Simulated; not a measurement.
## Atomic calculation for Fm

- system: atomic fermium (Fm) in the configuration [Rn] 5f12 7s2 (open shells shared over both j by 2j + 1). The speed of light is set to 13703.6 atomic units.
- method: Dirac Kohn-Sham, PBE, spin-unpolarised, spherical densities, point nucleus (the in-house radial solver)

### Input
```
Z 100
configuration [Rn] 5f12 7s2 6d0 7p0
relativity Dirac
functional pbe,pbe
spin unpolarised
j_filling average
nucleus point
c 13703.59991
```

Energies in input and log are in hartree, lengths in bohr.

The run was one of a batch that the task file lists, launched with:
```bash
python <driver script> task.json out
```

### The program's output
```
1s1/2   1   2.0000       -4389.77500843
2s1/2   1   2.0000        -774.15577892
2p1/2   1   2.0000        -751.14778394
2p3/2   1   4.0000        -751.13348188
3s1/2   1   2.0000        -200.23527633
3p1/2   1   2.0000        -188.76697399
3p3/2   1   4.0000        -188.76368348
3d3/2   1   4.0000        -167.33422802
3d5/2   1   6.0000        -167.33329657
4s1/2   1   2.0000         -52.48983944
4p1/2   1   2.0000         -47.03422806
4p3/2   1   4.0000         -47.03334370
4d3/2   1   4.0000         -36.81751532
4d5/2   1   6.0000         -36.81728413
4f5/2   1   6.0000         -22.53165310
4f7/2   1   8.0000         -22.53158120
5s1/2   1   2.0000         -11.34967341
5p1/2   1   2.0000          -9.12401330
5p3/2   1   4.0000          -9.12378799
5d3/2   1   4.0000          -5.17033234
5d5/2   1   6.0000          -5.17028237
5f5/2   1   5.1429          -0.51487966
5f7/2   1   6.8571          -0.51487112
6s1/2   1   2.0000          -1.44090493
6p1/2   1   2.0000          -0.84594005
6p3/2   1   4.0000          -0.84590929
7s1/2   1   2.0000          -0.12287476
6d3/2   1   0.0000          -0.08263300
6d5/2   1   0.0000          -0.08263088
7p1/2   1   0.0000          -0.04938381
7p3/2   1   0.0000          -0.04938222
Etot -31287.94365749376
Ekin 31282.65859017364
Encl -74259.68412327956
Eh 12188.985354848244
Exc -499.90347923608607
err 3.0150752492169884e-09
it 14
```

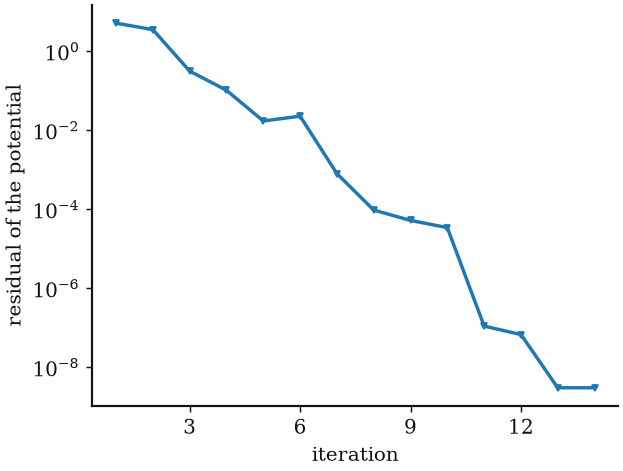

Figure 1. Convergence: residual of the potential against the iteration. The residual falls almost steadily, with no more than small rises or pauses. It goes from 5.2 to 3.0×10⁻⁹ in 14 steps.

### Orbitals

| orbital | occupation | energy (eV) | ⟨r⟩ (bohr) | outer maximum (bohr) |
| --- | --- | --- | --- | --- |
| 1s | 2 | −119451.9 | 0.01511 | 0.0100 |
| 2s | 2 | −21065.9 | 0.06305 | 0.0542 |
| 2p1/2 | 2 | −20439.8 | 0.05311 | 0.0419 |
| 2p3/2 | 4 | −20439.4 | 0.05311 | 0.0419 |
| 3s | 2 | −5448.7 | 0.1560 | 0.146 |
| 3p1/2 | 2 | −5136.6 | 0.1476 | 0.136 |
| 3p3/2 | 4 | −5136.5 | 0.1476 | 0.136 |
| 3d3/2 | 4 | −4553.4 | 0.1274 | 0.106 |
| 3d5/2 | 6 | −4553.4 | 0.1274 | 0.106 |
| 4s | 2 | −1428.3 | 0.3278 | 0.314 |
| 4p1/2 | 2 | −1279.9 | 0.3258 | 0.310 |
| 4p3/2 | 4 | −1279.8 | 0.3259 | 0.310 |
| 4d3/2 | 4 | −1001.9 | 0.3191 | 0.297 |
| 4d5/2 | 6 | −1001.8 | 0.3191 | 0.297 |
| 4f5/2 | 6 | −613.118 | 0.3004 | 0.247 |
| 4f7/2 | 8 | −613.116 | 0.3004 | 0.247 |
| 5s | 2 | −308.840 | 0.6621 | 0.632 |
| 5p1/2 | 2 | −248.277 | 0.6853 | 0.647 |
| 5p3/2 | 4 | −248.271 | 0.6853 | 0.647 |
| 5d3/2 | 4 | −140.692 | 0.7474 | 0.683 |
| 5d5/2 | 6 | −140.691 | 0.7474 | 0.683 |
| 6s | 2 | −39.209 | 1.522 | 1.37 |
| 6p1/2 | 2 | −23.019 | 1.730 | 1.50 |
| 6p3/2 | 4 | −23.018 | 1.730 | 1.50 |
| 5f5/2 | 5.143 | −14.011 | 1.024 | 0.793 |
| 5f7/2 | 6.857 | −14.010 | 1.024 | 0.793 |
| 7s | 2 | −3.344 | 4.623 | 3.97 |
| 6d3/2 | 0 | −2.249 | 3.197 | 2.15 |
| 6d5/2 | 0 | −2.249 | 3.197 | 2.15 |
| 7p1/2 | 0 | −1.344 | 6.099 | 5.06 |
| 7p3/2 | 0 | −1.344 | 6.099 | 5.06 |

### Slater integrals of the outer shells (hartree)

```csv
integral,value
"F0(7s1/2,7s1/2)",0.1953
"F0(7s1/2,5f7/2)",0.2530
"G3(7s1/2,5f7/2)",0.0072
"F0(7s1/2,5f5/2)",0.2530
"G3(7s1/2,5f5/2)",0.0072
"F0(7s1/2,6p3/2)",0.2451
"G1(7s1/2,6p3/2)",0.0141
"F0(7s1/2,6d3/2)",0.2223
"G2(7s1/2,6d3/2)",0.0723
"F0(5f7/2,5f7/2)",0.8908
"F2(5f7/2,5f7/2)",0.4420
"F4(5f7/2,5f7/2)",0.2891
"F6(5f7/2,5f7/2)",0.2125
"F0(5f7/2,5f5/2)",0.8908
```

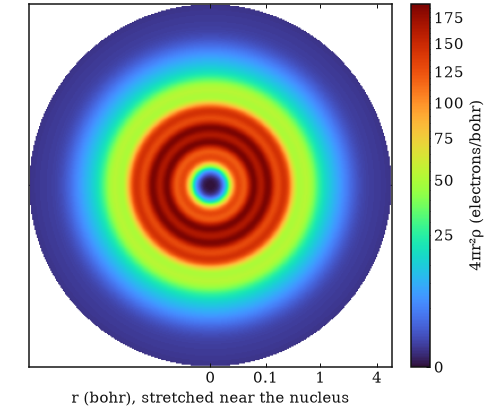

Figure 2. The radial density 4πr²ρ as a disc about the nucleus, with the radius drawn as r to the power 0.3. There are 5 maxima, at r = 0.0114, 0.0467, 0.116, 0.267 and 0.634 bohr, parted by minima at 0.0191, 0.0761, 0.199 and 0.511 bohr, inside which lie 1.9, 11.4, 31.3 and 62.0 electrons. The configuration has 7 principal shells, so not every shell has a maximum of its own.

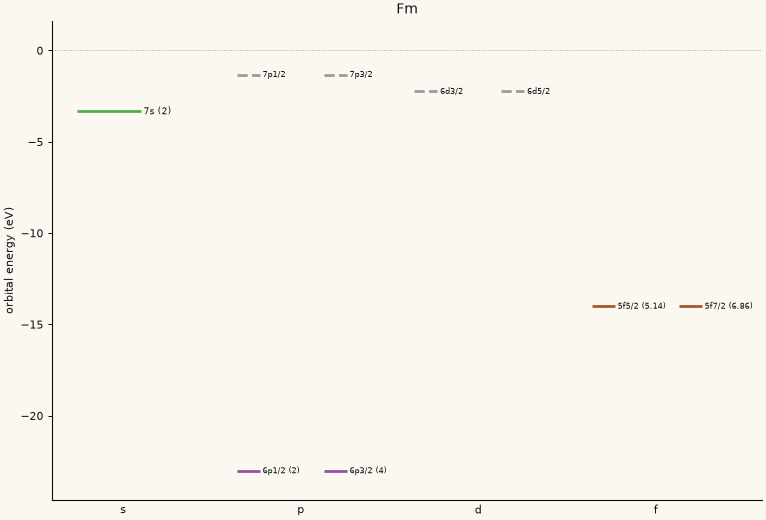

Figure 3. The outer levels are drawn by angular momentum (occupations in brackets, the lower j at the left of each column, empty levels dashed). The highest occupied level is 7s at −3.34 eV. The highest 3 occupied levels, from the top down, are 7s (−3.34 eV), 5f7/2 (−14.0 eV), 5f5/2 (−14.0 eV). The lowest empty level drawn is 6d3/2 at −2.25 eV. Spin-orbit splittings: 7p 4.31×10⁻⁵ eV, 6d 5.77×10⁻⁵ eV, 5f 0.000232 eV, 6p 0.000837 eV. The open 5f shell lies under a filled one.

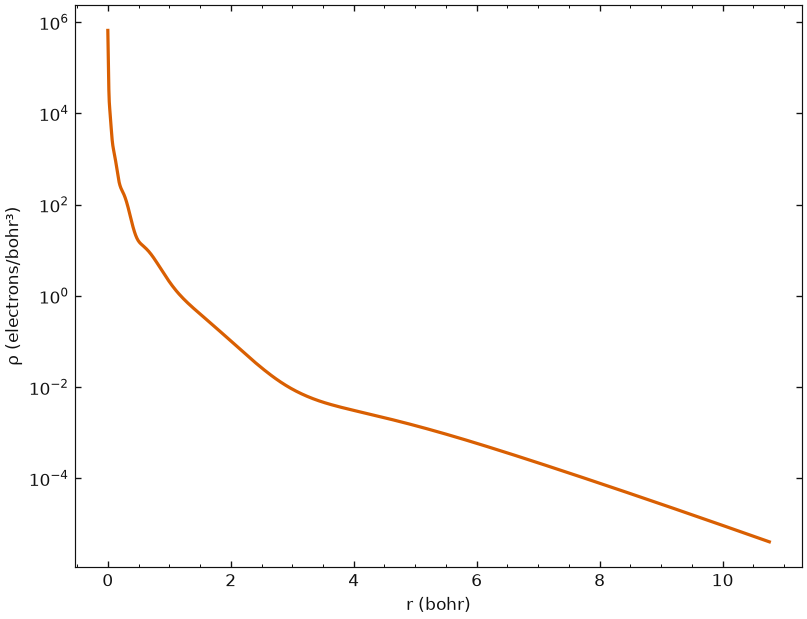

Figure 4. The electron density ρ(r) on a logarithmic scale. The density falls from 660000 electrons/bohr³ at the inner end (r = 0.00050 bohr) to 0.001 at r = 5.42 bohr, a common measure of the size of an atom or ion. The highest occupied orbital, 7s (⟨r⟩ = 4.62 bohr, −3.34 eV), is also the most diffuse and sets the fall-off far out: over the last part drawn ln ρ falls by 1.1 per bohr, against 2√(−2ε) = 0.99 for the pure exponential. The steps in the slope mark the shells; the radial density has its minima at 0.019, 0.076, 0.20 and 0.51 bohr.

### Key numbers

```tsv
quantity	value
outcome	converged
total energy	−31287.9437 hartree
kinetic energy	31282.6586 hartree
electron–nucleus energy	−74259.6841 hartree
Hartree energy	12188.9854 hartree
exchange–correlation energy	−499.903479 hartree
radius at density 0.001 e/bohr³	5.42 bohr
SCF iterations	14
hardware	1 thread of Arm Neoverse V2, 95 GiB of memory available, shared host
```

### Remarks

The speed of light is 100 times its true value, so the relativistic shifts and splittings are not those of the real element.

Cost: the run behind this took 0.22 s of wall time on one thread of Arm Neoverse V2. The machine was shared, so the time is rough.
